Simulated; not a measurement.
# Ta2NF2 monolayer: following an unstable mode, part 2 of 3

Aim: this structure of Ta2NF2 monolayer is to be tested for unstable modes, and one is followed downhill.

DFT PBE, scalar-relativistic, plane waves, PAW.

So far, highest frequency on the path or at a solved wavevector (cm⁻¹): step 2 (phonons on a q mesh) 612. Also lowest frequency on the path (cm⁻¹): step 2 -124.

### Step 5. Energy along the mode, all amplitudes (two of the runs are shown above)

An imaginary frequency means negative curvature, so the energy should fall and then rise again as anharmonic terms take over.

This step gave:

| Item | Value |
| --- | --- |
| depth at the lowest point sampled | 9.758 meV/atom |
| largest atomic shift at that point | 0.22 Å |

Energy from the parent against largest atomic shift:

```
largest atomic shift (Å)  energy from the parent (meV/atom)
                   0.000                                  0
                   0.040                             -0.543
                   0.080                              -2.04
                   0.140                              -5.30
                   0.220                              -9.76
                   0.320                              -8.21
                   0.450                               19.8
```

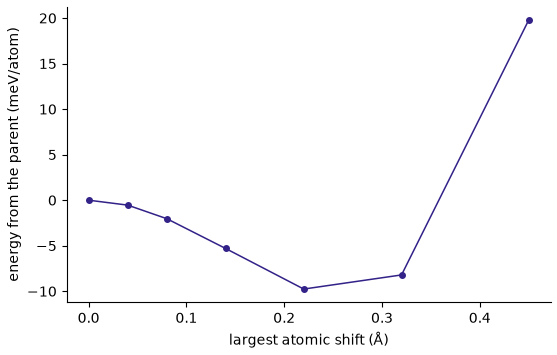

Energy from the parent, plotted against largest atomic shift.

Displacement at unit largest shift by atom:

```
atom  x (Å)   y (Å)   z (Å)   size
  N1  0.000  -0.245  -0.969  0.999
  N2  0.000   0.245   0.969  0.999
 Ta3  0.000  -0.340   0.030  0.341
 Ta4  0.000   0.340  -0.030  0.341
 Ta5  0.000   0.340  -0.030  0.341
 Ta6  0.000  -0.340   0.030  0.341
  F7  0.000  -0.118   0.357  0.376
  F8  0.000   0.118  -0.357  0.376
  F9  0.000   0.118  -0.357  0.376
 F10  0.000  -0.118   0.357  0.376
```

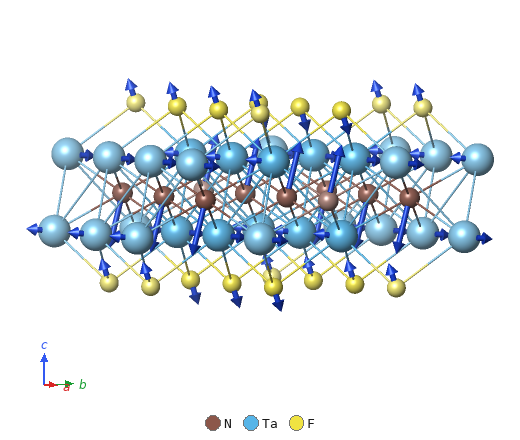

Displacement at unit largest shift as arrows, the longest 0.999 Å. 2×1×1 cells are drawn. Some periodic images of atoms are drawn too.

The lowest of the steps tried is at 0.22 Å, 9.76 meV/atom below the parent; the bottom of the well need not coincide with a step.

### Step 6. Relaxing from the distorted cell

Starting from the lowest point found, all atoms and the cell are let go, so that strain and other modes of the same symmetry can join in.

Contents of input.yaml:

```yaml
crystal:
  lattice:
    - [3.302644516, 0.0, 0.0]
    - [0.0, 5.720348101, 0.0]
    - [0.0, 0.0, 33.2]
  atoms:
    - { symbol: "N", position: [0.0, -0.0094276302, 0.2947804921] }
    - { symbol: "N", position: [0.5, 0.5094276302, 0.3076291465] }
    - { symbol: Ta, position: [1.0, 0.3202629122, 0.33126582] }
    - { symbol: Ta, position: [0.5, 0.8464037544, 0.3308616314] }
    - { symbol: Ta, position: [0.5, 0.1797370878, 0.2711438186] }
    - { symbol: Ta, position: [1.0, 0.6535962456, 0.2715480072] }
    - { symbol: F, position: [0.5, 0.1621260052, 0.3735631966] }
    - { symbol: F, position: [1.0, 0.6712073281, 0.3688371662] }
    - { symbol: F, position: [1.0, 0.3378739948, 0.228846442] }
    - { symbol: F, position: [0.5, 0.8287926719, 0.2335724724] }
  periodic: [true, true, false]
kpoints:
  mp_grid: { grid: [12, 6, 1] }
hamiltonian:
  xc: pbe
scf:
  occupations: { method: methfessel_paxton, width: 0.15 }
output:
  forces: true
  stress: true
  eigenvalues: true
  write_density: true
  write_potential: true
  elf: true
  volumetric_format: npy
relax:
  adjacent_minimum: "off"
  f_tol: 0.002
  max_steps: 120
  cell: { stress_2d_tol: 0.005 }
```

Run with:

```bash
$ dft run input.yaml --threads 8 --pin off --max-ram 14336MiB --backend cpu --events-out ev --progress --plain --runs-dir out
```

Numbers of over 12 decimals in the logs are rounded to 6 here.

What it wrote:

```text
[...]
Crystal: 10 atoms, lattice volume = 627.224 Å³
Basis set: ecut = 420 eV, 12295 PW (Γ), exchange–correlation on 48×80×450 points (8 copies of the dense FFT grid, shifted against one another)
Bands: 55, of which v1, the nominal top of the filled ones, is band 45 counted from 1 (44 counted from 0)
Symmetry: 4 space group operations
[...]
k-points: 28 of 72
[...]
SCF iter   1: F=—  HF=-43734.612664 eV  |F-HF|=—  |Δ(HF+E_count)|=         —  Δρ=4.49e-3  dr2=1.34e-1  ethr=1.77e-3  ⟨swp⟩=11.4  Hψ=9804  notcnv=0
[...]
SCF iter   9: F=-43734.595576 eV  HF=-43734.595576 eV  |F-HF|=1.50e-8  |Δ(HF+E_count)|=   9.75e-8  S|Δr|=    0.00e0  Δρ=3.64e-7  dr2=5.63e-10  ethr=7.75e-12  ⟨swp⟩=12.9  Hψ=14969  notcnv=0
SCF 1 converged in 9 iterations: F = -43734.595576 eV  dr2 = 5.63e-10
[...]
relax step   1: F+E_penalty+E_count = -43734.59557590 eV  Δ(F+E_penalty+E_count) = +0.000e0 eV  max|allowed force component| = 7.299e-1 eV/Å  Δτ_max = 0.0000 Å  P = -1.599 N/m  Ω = 627.224 Å³  fix = [c, alpha, beta]  reactions: c -0.000 N/m; alpha +0.000 N/m/rad  (9 SCF iters, dr2 threshold 1.00e-7 eV, accepted)
Crystal: 10 atoms, lattice volume = 601.196 Å³
Basis set: ecut = 420 eV, 11851 PW (Γ), exchange–correlation on 48×80×450 points (8 copies of the dense FFT grid, shifted against one another)
[...]
iter 1 solved again at ethr=3.68e-4 eV; its pass at ethr=3.10e-3 eV (dr2=3.31e-1 eV) is discarded
[...]
SCF iter   8: F=-43734.806538 eV  HF=-43734.806538 eV  |F-HF|=1.82e-7  |Δ(HF+E_count)|=   2.07e-7  S|Δr|=    0.00e0  Δρ=2.83e-6  dr2=3.73e-8  ethr=1.11e-9  ⟨swp⟩=20.3  Hψ=18368  notcnv=0
SCF 2 converged in 8 iterations: F = -43734.806538 eV  dr2 = 3.73e-8
relax step   2: F+E_penalty+E_count = -43734.80653819 eV  Δ(F+E_penalty+E_count) = -2.110e-1 eV  max|allowed force component| = 8.516e-1 eV/Å  Δτ_max = 0.1383 Å  P = -2.103 N/m  Ω = 601.196 Å³  energy of the carried Pulay correction = +1.864e-2 eV  fix = [c, alpha, beta]  reactions: c -0.000 N/m; alpha +0.000 N/m/rad  (8 SCF iters, dr2 threshold 1.00e-6 eV, accepted)
Crystal: 10 atoms, lattice volume = 566.469 Å³
Basis set: ecut = 420 eV, 11059 PW (Γ), exchange–correlation on 48×80×450 points (8 copies of the dense FFT grid, shifted against one another)
[...]
SCF iter   8: F=-43734.866942 eV  HF=-43734.866942 eV  |F-HF|=3.05e-7  |Δ(HF+E_count)|=   3.62e-6  S|Δr|=    0.00e0  Δρ=3.41e-6  dr2=4.02e-8  ethr=1.11e-9  ⟨swp⟩=36.1  Hψ=22727  notcnv=0
SCF 3 converged in 8 iterations: F = -43734.866942 eV  dr2 = 4.02e-8
[...]
relax step   3: F+E_penalty+E_count = -43734.86694181 eV  Δ(F+E_penalty+E_count) = -6.040e-2 eV  max|allowed force component| = 1.486e0 eV/Å  Δτ_max = 0.1850 Å  P = +2.385 N/m  Ω = 566.469 Å³  energy of the carried Pulay correction = +4.477e-2 eV  fix = [c, alpha, beta]  reactions: c +0.000 N/m; alpha -0.000 N/m/rad  (8 SCF iters, dr2 threshold 1.00e-6 eV, accepted)
[... from here on, the SCF cycles and remarks between the steps are left out ...]
relax step   4: F+E_penalty+E_count = -43735.00893324 eV  Δ(F+E_penalty+E_count) = -1.420e-1 eV  max|allowed force component| = 7.169e-1 eV/Å  Δτ_max = 0.1175 Å  P = -1.040 N/m  Ω = 586.484 Å³  energy of the carried Pulay correction = +2.953e-2 eV  fix = [c, alpha, beta]  reactions: c -0.000 N/m; alpha +0.000 N/m/rad  (6 SCF iters, dr2 threshold 1.00e-6 eV, accepted)
relax step   5: F+E_penalty+E_count = -43735.11403949 eV  Δ(F+E_penalty+E_count) = -1.051e-1 eV  max|allowed force component| = 3.667e-1 eV/Å  Δτ_max = 0.0531 Å  P = -0.191 N/m  Ω = 579.347 Å³  energy of the carried Pulay correction = +3.491e-2 eV  fix = [c, alpha, beta]  reactions: c +0.000 N/m; alpha -0.000 N/m/rad  (6 SCF iters, dr2 threshold 1.00e-6 eV, accepted)
relax step   6: F+E_penalty+E_count = -43735.15892761 eV  Δ(F+E_penalty+E_count) = -4.489e-2 eV  max|allowed force component| = 3.997e-1 eV/Å  Δτ_max = 0.0782 Å  P = +0.788 N/m  Ω = 576.105 Å³  energy of the carried Pulay correction = +3.737e-2 eV  fix = [c, alpha, beta]  reactions: c +0.000 N/m; alpha -0.000 N/m/rad  (9 SCF iters, dr2 threshold 1.00e-6 eV, accepted)
relax step   7: F+E_penalty+E_count = -43735.18168511 eV  Δ(F+E_penalty+E_count) = -2.276e-2 eV  max|allowed force component| = 2.213e-1 eV/Å  Δτ_max = 0.0423 Å  P = +0.414 N/m  Ω = 577.987 Å³  energy of the carried Pulay correction = +3.594e-2 eV  fix = [c, alpha, beta]  reactions: c +0.000 N/m; alpha -0.000 N/m/rad  (6 SCF iters, dr2 threshold 1.00e-6 eV, accepted)
relax step   8: F+E_penalty+E_count = -43735.47499170 eV  Δ(F+E_penalty+E_count) = -2.933e-1 eV  max|allowed force component| = 3.993e-1 eV/Å  Δτ_max = 0.1958 Å  P = -0.708 N/m  Ω = 582.044 Å³  energy of the carried Pulay correction = +3.287e-2 eV  fix = [c, alpha, beta]  reactions: c +0.000 N/m; alpha -0.000 N/m/rad  (7 SCF iters, dr2 threshold 1.00e-6 eV, accepted)
relax step   9: F+E_penalty+E_count = -43735.79227258 eV  Δ(F+E_penalty+E_count) = -3.173e-1 eV  max|allowed force component| = 8.770e-1 eV/Å  Δτ_max = 0.1954 Å  P = +0.633 N/m  Ω = 577.000 Å³  energy of the carried Pulay correction = +3.669e-2 eV  fix = [c, alpha, beta]  reactions: c +0.000 N/m; alpha -0.000 N/m/rad  (10 SCF iters, dr2 threshold 1.00e-6 eV, accepted)
relax step  10: F+E_penalty+E_count = -43735.97181031 eV  Δ(F+E_penalty+E_count) = -1.795e-1 eV  max|allowed force component| = 4.377e-1 eV/Å  Δτ_max = 0.1019 Å  P = -0.322 N/m  Ω = 582.313 Å³  energy of the carried Pulay correction = +3.266e-2 eV  fix = [c, alpha, beta]  reactions: c +0.000 N/m; alpha -0.000 N/m/rad  (7 SCF iters, dr2 threshold 1.00e-6 eV, accepted)
relax step  11: F+E_penalty+E_count = -43736.11753574 eV  Δ(F+E_penalty+E_count) = -1.457e-1 eV  max|allowed force component| = 5.663e-1 eV/Å  Δτ_max = 0.1014 Å  P = +0.319 N/m  Ω = 579.355 Å³  energy of the carried Pulay correction = +3.490e-2 eV  fix = [c, alpha, beta]  reactions: c +0.000 N/m; alpha -0.000 N/m/rad  (9 SCF iters, dr2 threshold 1.00e-6 eV, accepted)
relax step  12: F+E_penalty+E_count = -43736.16109967 eV  Δ(F+E_penalty+E_count) = -4.356e-2 eV  max|allowed force component| = 6.295e-1 eV/Å  Δτ_max = 0.1957 Å  P = +1.742 N/m  Ω = 577.626 Å³  energy of the carried Pulay correction = +3.621e-2 eV  fix = [c, alpha, beta]  reactions: c -0.000 N/m; alpha +0.000 N/m/rad  (9 SCF iters, dr2 threshold 1.00e-6 eV, accepted)
[...]
relax step  25: F+E_penalty+E_count = -43736.29394657 eV  Δ(F+E_penalty+E_count) = -2.007e-4 eV  max|allowed force component| = 1.705e-2 eV/Å  Δτ_max = 0.0070 Å  P = +0.058 N/m  Ω = 589.176 Å³  energy of the carried Pulay correction = -2.195e-3 eV  fix = [c, alpha, beta]  reactions: c +0.000 N/m; alpha -0.000 N/m/rad  (6 SCF iters, dr2 threshold 1.20e-7 eV, accepted)
relax step  26: F+E_penalty+E_count = -43736.29382467 eV  Δ(F+E_penalty+E_count) = +1.219e-4 eV  max|allowed force component| = 1.092e-2 eV/Å  Δτ_max = 0.0014 Å  P = -0.034 N/m  Ω = 589.362 Å³  energy of the carried Pulay correction = -2.333e-3 eV  fix = [c, alpha, beta]  reactions: c -0.000 N/m; alpha +0.000 N/m/rad  (5 SCF iters, dr2 threshold 1.82e-8 eV, accepted)
relax step  27: F+E_penalty+E_count = -43736.29386072 eV  Δ(F+E_penalty+E_count) = -3.605e-5 eV  max|allowed force component| = 3.382e-3 eV/Å  Δτ_max = 0.0010 Å  P = -0.004 N/m  Ω = 589.328 Å³  energy of the carried Pulay correction = -2.307e-3 eV  fix = [c, alpha, beta]  reactions: c -0.000 N/m; alpha +0.000 N/m/rad  (5 SCF iters, dr2 threshold 7.45e-9 eV, accepted)
relax step  28: F+E_penalty+E_count = -43736.29388360 eV  Δ(F+E_penalty+E_count) = -2.288e-5 eV  max|allowed force component| = 2.180e-3 eV/Å  Δτ_max = 0.0012 Å  P = +0.005 N/m  Ω = 589.299 Å³  energy of the carried Pulay correction = -2.286e-3 eV  fix = [c, alpha, beta]  reactions: c +0.000 N/m; alpha -0.000 N/m/rad  (6 SCF iters, dr2 threshold 7.15e-10 eV, accepted)
relax step  29: F+E_penalty+E_count = -43736.29387393 eV  Δ(F+E_penalty+E_count) = +9.670e-6 eV  max|allowed force component| = 1.273e-3 eV/Å  Δτ_max = 0.0004 Å  P = +0.001 N/m  Ω = 589.313 Å³  energy of the carried Pulay correction = -2.297e-3 eV  fix = [c, alpha, beta]  reactions: c +0.000 N/m; alpha -0.000 N/m/rad  (6 SCF iters, dr2 threshold 2.97e-10 eV, accepted)
relax step  30: F+E_penalty+E_count = -43736.29659814 eV  Δ(F+E_penalty+E_count) = -2.724e-3 eV  max|allowed force component| = 1.354e-3 eV/Å  Δτ_max = 0.0000 Å  P = +0.035 N/m  Ω = 589.313 Å³  fix = [c, alpha, beta]  reactions: c +0.000 N/m; alpha -0.000 N/m/rad  stress off target by 7.36e-2 N/m on what of the cell is left free  SCF on the basis re-selected at this cell (its energy is not comparable with the rows above)  (8 SCF iters)
relax step  31: F+E_penalty+E_count = -43736.29634310 eV  Δ(F+E_penalty+E_count) = +2.550e-4 eV  max|allowed force component| = 6.432e-3 eV/Å  Δτ_max = 0.0013 Å  P = -0.026 N/m  Ω = 589.663 Å³  energy of the carried Pulay correction = -2.730e-4 eV  fix = [c, alpha, beta]  reactions: c -0.000 N/m; alpha +0.000 N/m/rad  (6 SCF iters, dr2 threshold 6.17e-9 eV, accepted)
relax step  32: F+E_penalty+E_count = -43736.29643014 eV  Δ(F+E_penalty+E_count) = -8.704e-5 eV  max|allowed force component| = 4.633e-3 eV/Å  Δτ_max = 0.0008 Å  P = +0.004 N/m  Ω = 589.556 Å³  energy of the carried Pulay correction = -1.912e-4 eV  fix = [c, alpha, beta]  reactions: c -0.000 N/m; alpha +0.000 N/m/rad  (5 SCF iters, dr2 threshold 2.59e-9 eV, accepted)
relax step  33: F+E_penalty+E_count = -43736.29643259 eV  Δ(F+E_penalty+E_count) = -2.456e-6 eV  max|allowed force component| = 6.488e-4 eV/Å  Δτ_max = 0.0005 Å  P = -0.001 N/m  Ω = 589.556 Å³  energy of the carried Pulay correction = -1.914e-4 eV  fix = [c, alpha, beta]  reactions: c -0.000 N/m; alpha +0.000 N/m/rad  (5 SCF iters, dr2 threshold 1.34e-9 eV, accepted)
[...]
SCF iter   1: F=—  HF=-43736.296647 eV  |F-HF|=—  |Δ(HF+E_count)|=         —  Δρ=1.28e-5  dr2=2.59e-8  ethr=1.79e-7  ⟨swp⟩=7.0  Hψ=17866  notcnv=0
eigensolver tolerance schedule: the retry pair's looser diagonalisation over-reported the residual by 6215.21 of it (diagonalisation noise at 0.56 of the residual, at the tolerance the schedule requests for it); recorded, not acted on — ethr = c·dr2/N_el stays at c = 1.0e-1
[...]
SCF iter   2: F=—  HF=-43736.296588 eV  |F-HF|=—  |Δ(HF+E_count)|=   5.91e-5  S|Δr|=    0.00e0  Δρ=1.40e-6  dr2=8.14e-9  ethr=2.88e-11  ⟨swp⟩=7.4  Hψ=7177  notcnv=0
[...]
SCF iter   7: F=-43736.296588 eV  HF=-43736.296588 eV  |F-HF|=5.09e-11  |Δ(HF+E_count)|=  7.49e-10  S|Δr|=    0.00e0  Δρ=4.63e-9  dr2=1.07e-13  ethr=1.00e-12  ⟨swp⟩=14.6  Hψ=10451  notcnv=0
SCF 34 converged in 7 iterations: F = -43736.296588 eV  dr2 = 1.07e-13
relax step  34: F+E_penalty+E_count = -43736.29658822 eV  Δ(F+E_penalty+E_count) = -1.556e-4 eV  max|allowed force component| = 6.386e-4 eV/Å  Δτ_max = 0.0000 Å  P = +0.000 N/m  Ω = 589.556 Å³  fix = [c, alpha, beta]  reactions: c +0.000 N/m; alpha -0.000 N/m/rad  stress off target by 2.73e-3 N/m on what of the cell is left free  SCF on the basis re-selected at this cell (its energy is not comparable with the rows above)  (7 SCF iters)
[...]
WARN: The output density's exchange-correlation potential varies sharply where the density is thin. Do not read a vacuum level from v_tot or v_xc, or from such a field of the output density. On a cell that repeats whose density bears no net charge and no dipole along the vacuum's axis use v_es (v_loc + v_h of the components); under efield.dipole_correction with no amplitude use v_es + v_field, which holds any externa [...]
SCF converged after 7 iterations
[...]
Free energy (F): -43736.296588 eV
[...]
Internal energy: -43736.295539 eV  (E = F + TS)
E sigma→0 (E₀):  -43736.296326 eV
Entropy (-TS):   -0.001050 eV (-0.105 meV/atom)
Fermi energy:    -4.489833 eV
[...]
--- Forces (eV/Å), atoms counted from 1 ---
  atom   1  N      0.00000000    -0.00063859     0.00060042
  atom   2  N      0.00000000     0.00063859    -0.00060042
  atom   3  Ta     0.00000000    -0.00042511    -0.00013879
  atom   4  Ta     0.00000000    -0.00036816    -0.00039103
  atom   5  Ta     0.00000000     0.00042511     0.00013879
  atom   6  Ta     0.00000000     0.00036816     0.00039103
  atom   7  F      0.00000000    -0.00002876     0.00007567
  atom   8  F      0.00000000     0.00008770    -0.00000027
  atom   9  F      0.00000000     0.00002876    -0.00007567
  atom  10  F      0.00000000    -0.00008770     0.00000027
  max |Σ_I F_I| component: 5.90e-20 eV/Å
--- 2D stress c σ (N/m, compression-positive) ---
       -0.002184      -0.000000       0.000000
       -0.000000       0.002729      -0.000000
        0.000000      -0.000000       0.000000
  P = ½ c Tr σ = 0.0003 N/m
--- Band table (eV; the first three rows and the last of 28) ---
  k-point 0: bands = [... 41 lower, -7.5129, -6.4751, -6.0930, -5.6126, -4.4445, -3.6246, -3.4850, -2.8484, ... 6 higher]
  k-point 1: bands = [... 41 lower, -7.4895, -6.6353, -6.1307, -5.6385, -4.8649, -3.4886, -3.2980, -2.7879, ... 6 higher]
  k-point 2: bands = [... 41 lower, -7.2591, -6.8862, -6.3533, -5.7025, -5.2744, -3.4819, -2.9847, -2.8936, ... 6 higher]
  k-point 27: bands = [... 41 lower, -6.4804, -5.8812, -5.8812, -3.8837, -3.8837, -2.7024, -2.7024, -2.2162, ... 6 higher]
  ° read free of the cell's end (the report's vacuum.weakly_bound_levels)
--- Relaxed structure (31 steps of the walk, 31 accepted, 3 SCFs on fresh bases) ---
  F+E_penalty+E_count = -43736.29658822 eV   max|allowed force component| = 6.386e-4 eV/Å   (the final SCF, on the basis selected at the relaxed cell)
  cell:  # Å, volume = 589.5563 Å³
    - [2.829570, 0, 0]
    - [0, 6.275767, 0]
    - [0, 0, 33.2]
  atoms:
    - { symbol: N, position: [0, -0.079619, 0.281152] }
    - { symbol: N, position: [0.5, 0.579619, 0.321257] }
    - { symbol: Ta, position: [1.0, 0.338060, 0.336038] }
    - { symbol: Ta, position: [0.5, 0.898724, 0.335380] }
    - { symbol: Ta, position: [0.5, 0.161940, 0.266371] }
    - { symbol: Ta, position: [1.0, 0.601276, 0.267030] }
    - { symbol: F, position: [0.5, 0.203787, 0.378151] }
    - { symbol: F, position: [1.0, 0.821922, 0.381559] }
    - { symbol: F, position: [1.0, 0.296213, 0.224258] }
    - { symbol: F, position: [0.5, 0.678078, 0.220851] }
```

Elapsed: 6.4 min, on 8 threads of Arm Neoverse V2, shared host; peak memory 2.1 GiB.

[end of part 2 of 3]

[Logs are printed without paths, hosts, clocks, repeated set-up lines and the standing remarks that a program may print on its own settings, such as how far it seeks lower states.]

[Hosts, paths, dates, database ids (printed as entryN), source tags and the programs' standing remarks are cut or masked in the printed files.]
